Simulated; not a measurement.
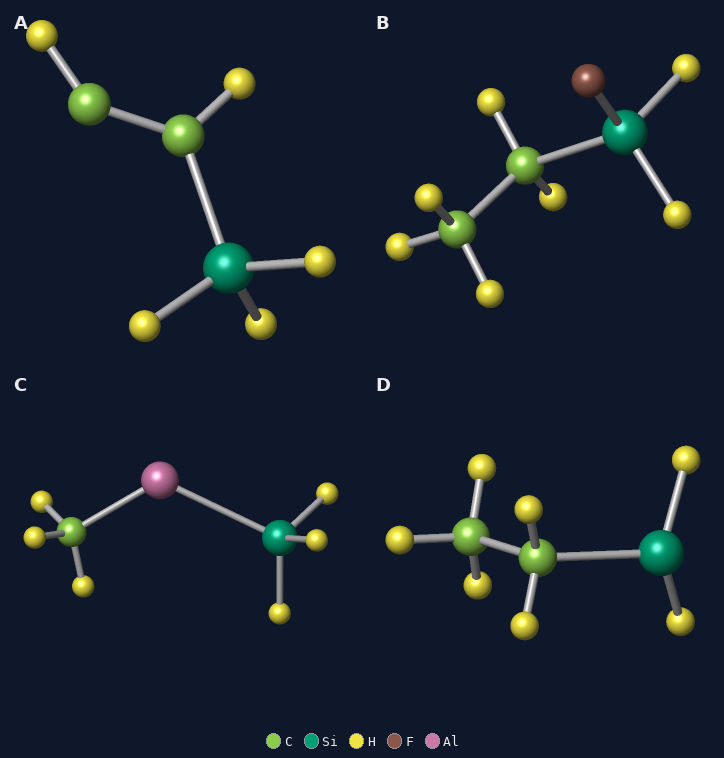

```sh
dft run in.yaml --threads 2 --pin off --events-out ev --progress --plain --max-ram 32768MiB --backend cuda --devices 0, --max-vram 18GiB
```

```yaml
crystal:
  periodic: [false, false, false]
  atoms:
    - {symbol: C, position_ang: [-0.795571, 0.528437, -0.645627]}
    - {symbol: C, position_ang: [-0.153587, -0.745637, -0.096394]}
    - {symbol: Si, position_ang: [1.313798, -0.405261, 1.031265]}
    - {symbol: H, position_ang: [-1.643597, 0.295430, -1.296349]}
    - {symbol: H, position_ang: [-0.082265, 1.114683, -1.229984]}
    - {symbol: H, position_ang: [-1.163455, 1.168885, 0.159630]}
    - {symbol: H, position_ang: [0.186425, -1.386662, -0.915935]}
    - {symbol: H, position_ang: [-0.887505, -1.332508, 0.464953]}
    - {symbol: H, position_ang: [0.908777, 0.394105, 2.224362]}
    - {symbol: H, position_ang: [2.399981, 0.317229, 0.306881]}
basis:
  gaussian: {orbitals: "cc-pV(Q+d)Z.json"}
magnetization: {spin_polarized: true, initial_magnetization: 1}
correlation: {method: ccsd_t}
scf: {omitted_lower_state_checks: [cluster_reference]}
```

### Which picture belongs to the input above?

D. The file holds C2H7Si, `CC[SiH2]`.

Time and hardware: 4 timed runs behind this (inputs of 8 to 11 atoms) took 7.5 to 51 s of wall time each, on 2 threads of AMD EPYC 7R13, plus one NVIDIA H100 GPU for one of the runs. Among them: CCSD(T)/cc-pV(Q+d)Z single point, 51 s on one NVIDIA H100 GPU, with 2 threads. The hosts and some GPUs were shared, so the times are rough. The program was a development build.
